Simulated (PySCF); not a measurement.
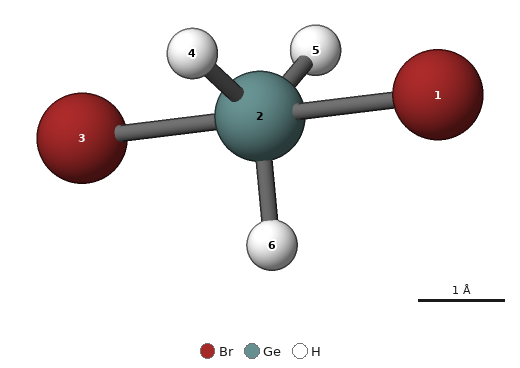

Figure 1. The input geometry (ball-and-stick view, seen at a tilt; atoms are numbered from 1 in the order of the input). Sticks mark near contacts.

## Geometry relaxation, with input and output: GeH3Br2 (charge −1)

The run: geometry relaxation of GeH3Br2, charge −1, SMILES [Br][GeH3-][Br]. Method and program: PBE0-D3(BJ)/ma-def2-SVP geometry optimisation, gas phase (PySCF 2.14.0).

Input
```
{"job": {"xc": "PBE0", "basis": "ma-def2-SVP", "d3": "d3bj", "grid": 1, "kind": "geom"}, "charge": -1, "multiplicity": 1}
Br    -2.466832     0.401939    -0.018504
Ge     0.009947     0.157714    -0.192325
Br     2.485356    -0.083558    -0.367747
H      0.119053     0.208587     1.309402
H     -0.168503    -1.166085    -0.888601
H      0.076210     1.430409    -0.995788
```

The first line tells a small driver script what to run in PySCF; the rest is the geometry in Å.

Machine: 1 CPU thread, shared host.

Command:
```bash
OMP_NUM_THREADS=1 python <driver script> task.json out
```

Output
```
step   0  E = -7225.52801171  max force = 0.020334
step   1  E = -7225.53352348  max force = 0.002904
step   2  E = -7225.53359212  max force = 0.000884
step   3  E = -7225.53359367  max force = 0.000361
optimisation converged
```

Trajectory as extended XYZ (Å, eV, eV/Å), 4 frames, from step=0 to step=3
```
6
Properties=species:S:1:pos:R:3:forces:R:3 step=0 energy=-196616.63192
Br   -2.4668    0.4019   -0.0185   -1.0420   0.1048   0.0920
Ge    0.0100    0.1577   -0.1923   -0.0061   0.0057   0.0032
Br    2.4854   -0.0836   -0.3678    1.0456  -0.1078  -0.0918
H     0.1191    0.2086    1.3094    0.0338   0.0151   0.4335
H    -0.1685   -1.1661   -0.8886   -0.0548  -0.3836  -0.2044
H     0.0762    1.4304   -0.9958    0.0236   0.3658  -0.2325
6
Properties=species:S:1:pos:R:3:forces:R:3 step=1 energy=-196616.78191
Br   -2.6063    0.4269    0.0322    0.0400   0.0008   0.0105
Ge    0.0098    0.1579   -0.1920   -0.0019   0.0003  -0.0009
Br    2.6251   -0.1108   -0.4168   -0.0401  -0.0020  -0.0099
H     0.1425    0.2072    1.3356   -0.0075  -0.0060  -0.1493
H    -0.1878   -1.1875   -0.9022    0.0152   0.1323   0.0700
H     0.0731    1.4545   -1.0092   -0.0057  -0.1254   0.0797
6
Properties=species:S:1:pos:R:3:forces:R:3 step=2 energy=-196616.78378
Br   -2.6010    0.4398    0.0640    0.0282   0.0017   0.0066
Ge    0.0096    0.1580   -0.1920   -0.0011   0.0004   0.0000
Br    2.6195   -0.1242   -0.4483   -0.0280  -0.0021  -0.0064
H     0.1598    0.2036    1.3227    0.0102   0.0002   0.0455
H    -0.2017   -1.1752   -0.8968   -0.0107  -0.0397  -0.0214
H     0.0700    1.4463   -1.0018    0.0014   0.0396  -0.0243
6
Properties=species:S:1:pos:R:3:forces:R:3 step=3 energy=-196616.78382
Br   -2.5921    0.4527    0.0914    0.0050   0.0032   0.0044
Ge    0.0095    0.1581   -0.1921   -0.0005   0.0004   0.0004
Br    2.6106   -0.1374   -0.4756   -0.0048  -0.0031  -0.0045
H     0.1765    0.2000    1.3227    0.0069  -0.0006   0.0186
H    -0.2167   -1.1741   -0.8978   -0.0068  -0.0162  -0.0092
H     0.0685    1.4490   -1.0010    0.0002   0.0164  -0.0096
```

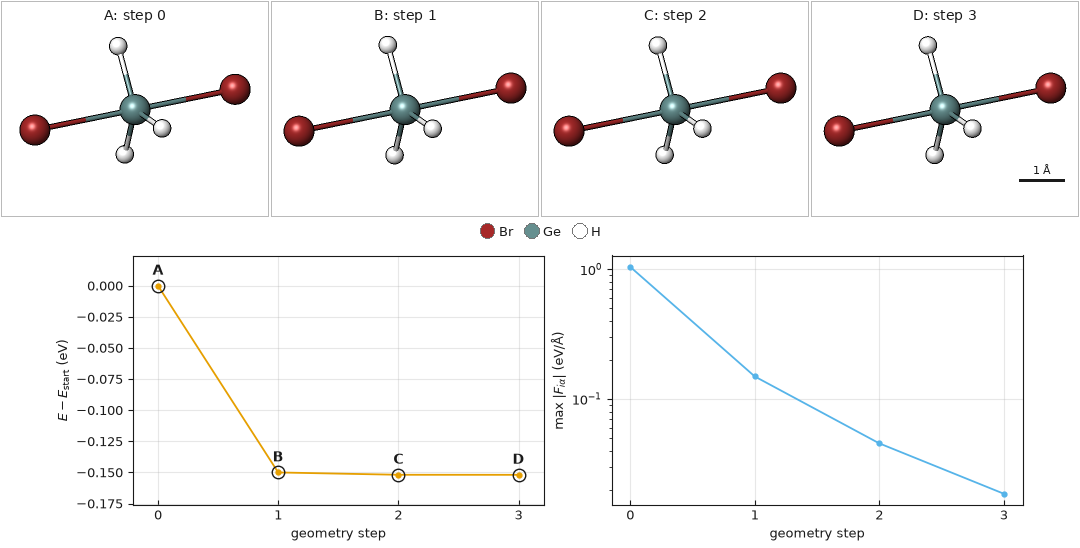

Figure 2. Frames of the relaxation (ball-and-stick view, seen at a tilt) above the curves, on which the letters mark them (steps are counted from 0).

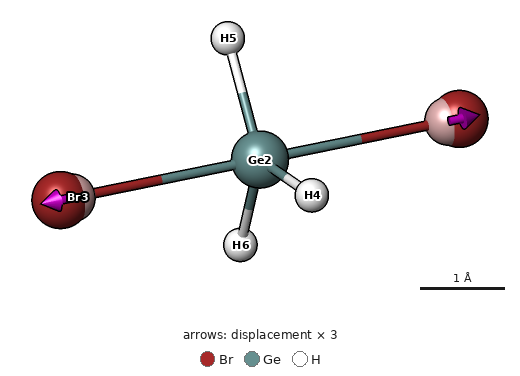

Figure 3. Start (faint) and end (solid) with the displacements as pink arrows, magnified 3 times (ball-and-stick view, seen at a tilt). The two geometries are laid on each other by the best rigid fit. The energy falls by 0.152 eV in 3 geometry steps. The largest force component goes from 1 to 0.019 eV/Å. The largest moves after the best rigid fit, 0.14 Å, are those of Br1 and Br3. By element the largest moves are Br 0.14 Å, H 0.02 Å. Ge stays in place. Among the contacts that change: Br1–Ge2 2.495 → 2.633 Å, Ge2–H4 1.507 → 1.524 Å. (Atoms are counted from 1 in the order of the input.)

Results in brief

| quantity | value |
| --- | --- |
| outcome | converged |
| total energy | −7225.533594 hartree |
| point group | D3h |
| wall time | 34 s |
| peak memory | 0.51 GiB |

Hardware used: one thread of Intel Xeon Platinum 8259CL. The machine was shared with other jobs.
